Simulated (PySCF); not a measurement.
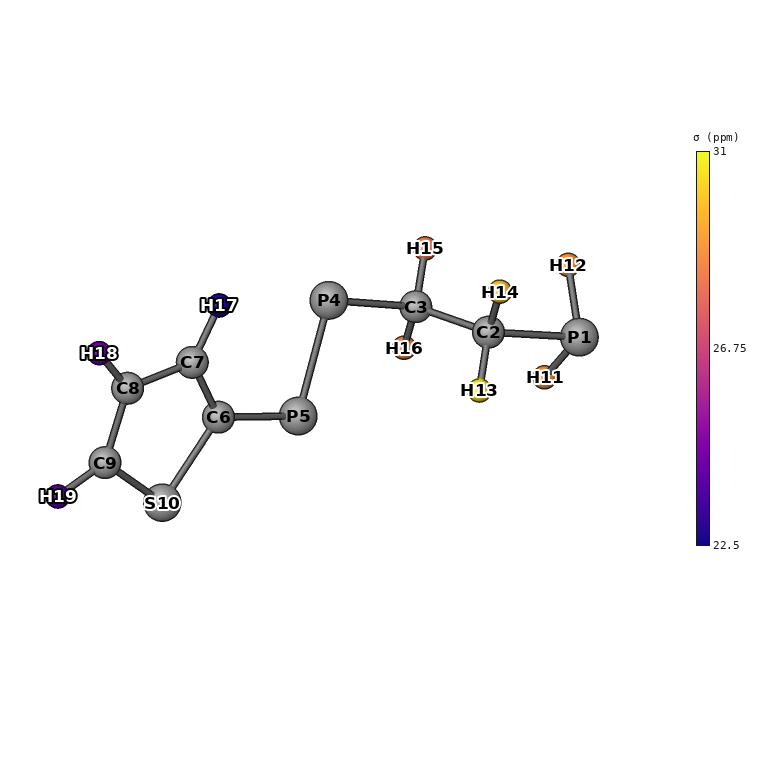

Atoms are coloured by their isotropic NMR shieldings (H only, the others grey). Computed geometry: GFN2-xTB optimisation. No frequency run is at hand to confirm it as a minimum. Method: GIAO PBE0/pcSseg-1 NMR shielding, non-relativistic, gas phase (PySCF 2.14.0).

List the isotropic NMR shieldings of the H atoms.

```tsv
atom	σ (ppm)
H11	28.77
H12	28.94
H13	30.60
H14	29.90
H15	28.49
H16	28.59
H17	22.85
H18	24.38
H19	23.92
```

The geometry is semi-empirical. Around P such bond lengths and angles can be off by a tenth of an ångström or more and by several degrees, and values that hang on the shape move with them.

Cost: the PBE0/pcSseg-1 NMR shielding run behind this (19 atoms in its input) took 70 s of wall time on one thread of Arm Neoverse V2, with a peak memory of 1.1 GiB. The host was shared, so the time is rough.
